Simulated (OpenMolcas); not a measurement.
# Fe³⁺ with 4 ligands (chloride): CASSCF and CASPT2 levels and susceptibility

Which state of Fe³⁺ lies lowest among these ligands, how large is the field, and what χT follows?

Program: OpenMolcas 26.06. Level of theory: state-averaged CASSCF and CASPT2, spin-orbit coupling by RASSI with atomic mean-field integrals. These are calculated values, not measurements, unless marked.

**1. The atom as given**

* Species: Fe³⁺ (iron, Z = 26, 23 electrons)
* Basis: ANO-RCC-VTZP [6s5p3d2f1g], 131 functions with the ligands
* Scalar Hamiltonian: DKH2, point nucleus
* Inactive shells: 1s 2s 2p 3s 3p of the metal, and all ligand shells
* Active space: 5 electrons in 5 orbitals (3d)
* Some configurations of this space: 3d⁵
* Orbitals: optimised for each spin and parity, averaged over all roots

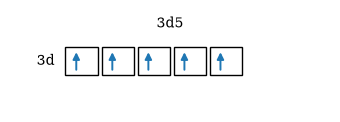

Occupation of the outer shells (arrows by Hund's rule).

Fe³⁺ is taken with 4 ligands (chloride) in tetrahedron coordination (Td) at 2.36 Å. A charge of +0.25 e stands 3.2 Å behind each ligand. Ligand basis ANO-RCC-VDZP. The distances are assumed, not relaxed.

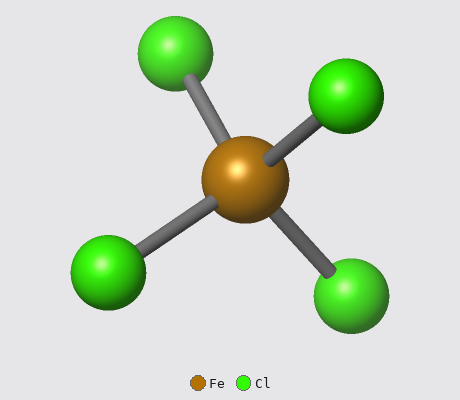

The cluster treated with basis functions (iron orange, chlorine green); what lies farther out is not drawn.

```xyz
5

Fe    0.0000    0.0000    0.0000
Cl    1.3625    1.3625    1.3625
Cl    1.3625   -1.3625   -1.3625
Cl   -1.3625    1.3625   -1.3625
Cl   -1.3625   -1.3625    1.3625
```

The work runs as a chain of OpenMolcas steps in one folder; each step below is one input file. Labels, J, g values, rates, χT and fits are worked out afterwards by a script from the matrices that RASSI stores.

**2. One- and two-electron integrals**

File a.inp:

```
&GATEWAY
Coord
5

Fe 0.0 0.0 0.0
Cl 1.362547 1.362547 1.362547
Cl 1.362547 -1.362547 -1.362547
Cl -1.362547 1.362547 -1.362547
Cl -1.362547 -1.362547 1.362547
Basis=Fe.ANO-RCC-VTZP,Cl.ANO-RCC-VDZP
Group=NoSym
NoMove
AngMom=0.0 0.0 0.0
AMFI
RICD
XField
4 Angstrom 0
3.210068 3.210068 3.210068 0.250000
3.210068 -3.210068 -3.210068 0.250000
-3.210068 3.210068 -3.210068 0.250000
-3.210068 -3.210068 3.210068 0.250000
&SEWARD
```

On the command line:

```
> OMP_NUM_THREADS=1 MOLCAS_MEM=2457 MOLCAS_PROJECT=a pymolcas a.inp > a.log
```

Log:

```text
Basis set label: FE.ANO-RCC...6S5P3D2F1G.

      Electronic valence basis set:
      ------------------
      Associated Effective Charge  26.000000 au
      Associated Actual Charge     26.000000 au
      Nuclear Model: Point charge

      Shell  nPrim  nBasis  Cartesian Spherical Contaminant
         s      21       6        X
         p      15       5        X
         d      10       3                 X
         f       6       2                 X
         g       4       1                 X
                  Relativistic Douglas-Kroll-Hess integrals:
                    - DKH order of Hamiltonian: 2
                    - DKH order of Properties : 0
                  Atomic mean-field integrals
```

**3. Reference wave functions, sextets, 1 root**

File a.inp:

```
&RASSCF
FileOrb=start.orb
Symmetry=1
Spin=6
nActEl=5 0 0
Inactive=45
Ras2=5
CIRoot=1 1 1
SDav=1
CIMx=300
Iter=150 100
PrWF=0.3
OrbListing=Nothing
MaxOrb=0
LevShft=1.0
>>> COPY $Project.JobIph JOB001
```

start.orb holds start orbitals that the driver prepared beforehand, or those of the step before.

Log, cut to the lines that bear on the results:

```text
[...]
      Number of active orbitals                  5
[...]
      Spin quantum number                      2.5
[...]
      Active orbitals                            5
[...]
      Number of CSFs                             1
      Number of root(s) required                 1
[...]
      Convergence after 18 iterations
[...]
      Natural orbitals and occupation numbers for root  1
      sym 1:   1.000000   1.000000   1.000000   1.000000   1.000000
::    RASSCF root number  1 Total energy:  -3115.49463736
```

**4. Reference wave functions, quartets, 24 roots**

File a.inp:

```
&RASSCF
FileOrb=start.orb
Symmetry=1
Spin=4
nActEl=5 0 0
Inactive=45
Ras2=5
CIRoot=24 24 1
SDav=24
CIMx=300
Iter=150 100
PrWF=0.3
OrbListing=Nothing
MaxOrb=0
LevShft=1.0
>>> COPY $Project.JobIph JOB002
```

Log, cut to the lines that bear on the results:

```text
[...]
      Number of active orbitals                  5
[...]
      Spin quantum number                      1.5
[...]
      Active orbitals                            5
[...]
      Number of CSFs                            24
      Number of root(s) required                24
[...]
      Convergence after 16 iterations
[...]
      Natural orbitals and occupation numbers for root  1
      sym 1:   0.984483   1.147407   1.653611   0.356903   0.857596
      Natural orbitals and occupation numbers for root  2
      sym 1:   0.402477   1.605282   1.196478   0.803756   0.992006
      Natural orbitals and occupation numbers for root  3
      sym 1:   0.786001   0.990197   1.212704   0.422033   1.589065
::    RASSCF root number  1 Total energy:  -3115.34852749
::    RASSCF root number  2 Total energy:  -3115.34852749
::    RASSCF root number  3 Total energy:  -3115.34852749
[...]
::    RASSCF root number 21 Total energy:  -3115.23462591
::    RASSCF root number 22 Total energy:  -3115.23462591
::    RASSCF root number 23 Total energy:  -3115.23462591
::    RASSCF root number 24 Total energy:  -3115.23232311
```

**5. Reference wave functions, doublets, 75 roots**

File a.inp:

```
&RASSCF
FileOrb=start.orb
Symmetry=1
Spin=2
nActEl=5 0 0
Inactive=45
Ras2=5
CIRoot=75 75 1
SDav=75
CIMx=300
Iter=150 100
PrWF=0.3
OrbListing=Nothing
MaxOrb=0
LevShft=1.0
>>> COPY $Project.JobIph JOB003
```

Log, cut to the lines that bear on the results:

```text
[...]
      Number of active orbitals                  5
[...]
      Spin quantum number                      0.5
[...]
      Active orbitals                            5
[...]
      Number of CSFs                            75
      Number of root(s) required                75
[...]
      Convergence after 14 iterations
[...]
      Natural orbitals and occupation numbers for root  1
      sym 1:   0.980660   1.655877   1.689544   0.344143   0.329776
      Natural orbitals and occupation numbers for root  2
      sym 1:   0.364013   1.702752   1.627411   0.957457   0.348366
      Natural orbitals and occupation numbers for root  3
      sym 1:   0.324225   1.684249   1.667426   0.332941   0.991160
::    RASSCF root number  1 Total energy:  -3115.28610721
::    RASSCF root number  2 Total energy:  -3115.28610721
::    RASSCF root number  3 Total energy:  -3115.28610721
[...]
::    RASSCF root number 27 Total energy:  -3115.23206194
::    RASSCF root number 28 Total energy:  -3115.23206194
::    RASSCF root number 29 Total energy:  -3115.22817423
::    RASSCF root number 30 Total energy:  -3115.22817423
```

**6. RASSI: spin-orbit coupling between the states**

File a.inp:

```
&RASSI
NrOfJobIphs=3 1 24 75
1
1 2 3 4 5 6 7 8 9 10 11 12 13 14 15 16 17 18 19 20 21 22 23 24
1 2 3 4 5 6 7 8 9 10 11 12 13 14 15 16 17 18 19 20 21 22 23 24 25 26 27
28 29 30 31 32 33 34 35 36 37 38 39 40 41 42 43 44 45 46 47 48 49 50 51
52 53 54 55 56 57 58 59 60 61 62 63 64 65 66 67 68 69 70 71 72 73 74 75
IphNames
JOB001
JOB002
JOB003
EJob
SpinOrbit
DIPRint=1.0
SOCoupling=1000.0
Subsets=2
Property=9
'ANGMOM' 1 'ANGMOM' 2 'ANGMOM' 3 'MLTPL  1' 1 'MLTPL  1' 2 'MLTPL  1' 3
'AMFI' 1 'AMFI' 2 'AMFI' 3
SOProperty=3
'ANGMOM' 1 'ANGMOM' 2 'ANGMOM' 3
```

On the command line:

```
> OMP_NUM_THREADS=1 MOLCAS_MEM=2457 MOLCAS_PROJECT=a pymolcas a.inp > a.log
```

Log, cut to the lines that bear on the results:

```text
SPIN-FREE ENERGIES:
  (Shifted by EMIN (a.u.) =      -3115.4946373557)
 SF State       Relative EMIN(au)   Rel lowest level(eV)    D:o, cm**(-1)
     1             0.0000000000        0.0000000000              0.0000
     2             0.1461098697        3.9758520989          32067.4098
     3             0.1461098697        3.9758520989          32067.4098
     4             0.1461098697        3.9758520989          32067.4098
     5             0.1509489020        4.1075288751          33129.4546
     6             0.1509489020        4.1075288751          33129.4546
     7             0.1509489020        4.1075288751          33129.4546
     8             0.1543979919        4.2013833933          33886.4424
     9             0.1543979919        4.2013833933          33886.4424
    10             0.1545686834        4.2060281461          33923.9048
[...]
Eigenvalues of complex Hamiltonian:
   -----------------------------------
  (Shifted by EMIN (a.u.) =      -3115.4946373557)
 SO State       Relative EMIN(au)   Rel lowest level(eV)    D:o, cm**(-1)
     1            -0.0001114349        0.0000000000              0.0000
     2            -0.0001114349        0.0000000000              0.0000
     3            -0.0001114287        0.0000001704              0.0014
     4            -0.0001114287        0.0000001704              0.0014
     5            -0.0001114287        0.0000001704              0.0014
     6            -0.0001114287        0.0000001704              0.0014
     7             0.1458941708        3.9730149322          32044.5265
     8             0.1458941708        3.9730149322          32044.5265
     9             0.1458946372        3.9730276231          32044.6289
    10             0.1458946372        3.9730276231          32044.6289
    11             0.1458946372        3.9730276231          32044.6289
[...]
```

These steps: 78 s of run time, 1 thread of Arm Neoverse V2, shared host.

Spin-free states, with their symmetry labels:

```tsv
state	degeneracy	E (cm-1)
6A1	1	0
4T1	3	32067
4T2	3	33129
4E	2	33886
4A1	1	33924
4T1	3	40753
4T2	3	40807
4E	2	42177
2T2	3	45767
2A2	1	46154
2T1	3	46969
2T2	3	46972
2E	2	47290
2A1	1	48139
2T2	3	51507
2E	2	52657
2T1	3	54524
4T1	3	55148
2A2	1	55692
2T2	3	56077
4T2	3	57066
4A2	1	57571
2T1	3	57629
2E	2	58482
```

With spin-orbit coupling:

| E (cm-1) | Degeneracy | Label | 2S+1 | g |
| --- | --- | --- | --- | --- |
| 0.0 | 6 |  | 6 |  |
| 32045 | 2 | Γ6 | 4 | 3.01 3.01 3.01 |
| 32045 | 4 | Γ8 | 4 |  |
| 32065 | 2 | Γ7 | 4 | 2.43 2.43 2.43 |
| 32077 | 4 | Γ8 | 4 |  |
| 33081 | 2 | Γ6 | 4 | 3.31 3.31 3.31 |
| 33083 | 4 | Γ8 | 4 |  |
| 33162 | 4 | Γ8 | 4 |  |
| 33195 | 2 | Γ7 | 4 | 1.81 1.81 1.81 |
| 33881 | 2 | Γ7 | 4 | 1.82 1.82 1.82 |
| 33886 | 4 | Γ8 | 4 |  |
| 33892 | 2 | Γ6 | 4 | 2.16 2.16 2.16 |
| 33925 | 4 | Γ8 | 4 |  |
| 40253 | 4 | Γ8 | 4 |  |
| 40371 | 4 | Γ8 | 4 |  |
| 40385 | 2 | Γ7 | 4 | 0.35 0.35 0.35 |
| 40558 | 2 | Γ6 | 4 | 1.83 1.83 1.83 |
| 40806 | 2 | Γ7 | 4 | 1.14 1.14 1.14 |
| 41049 | 4 | Γ8 | 4 |  |
| 41079 | 2 | Γ6 | 4 | 0.32 0.32 0.32 |
| 41392 | 4 | Γ8 | 4 |  |
| 42197 | 2 | Γ6 | 4 | 2.07 2.07 2.07 |
| 42270 | 4 | Γ8 | 4 |  |
| 42341 | 2 | Γ7 | 4 | 2.08 2.08 2.08 |

The table of states holds 24 of 43 computed; the rest, higher up, is left out. Principal g values are given for doublets only; a zero marks a field direction without first-order Zeeman splitting.

Powder χT (cm³ K/mol): 4.39 at 2 K, 4.39 at 5 K, 4.39 at 10 K, 4.39 at 20 K, 4.39 at 50 K, 4.39 at 100 K, 4.39 at 150 K, 4.39 at 200 K, 4.39 at 250 K, 4.39 at 300 K.

A ligand-field fit to the states below 45000 cm-1 gives 10Dq = -3848 cm-1, B = 1141 cm-1 and C = 4451 cm-1 (C/B = 3.90), with a deviation of 264 cm-1.

The orbitals of the open shell are 94 to 98 % metal; the Mulliken charge of the metal is +1.23 e.

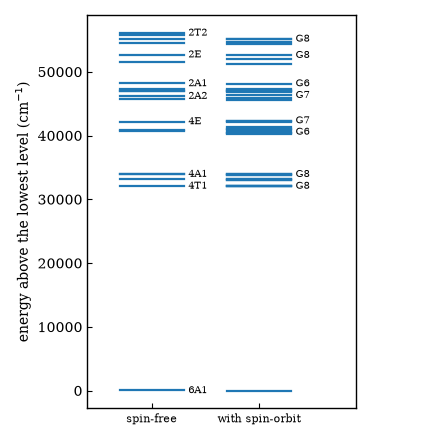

The states in the field without (left) and with (right) spin-orbit coupling.

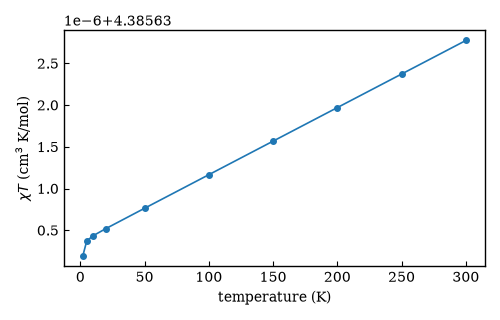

χT against temperature.

(Part 1 of 2 ends here.)
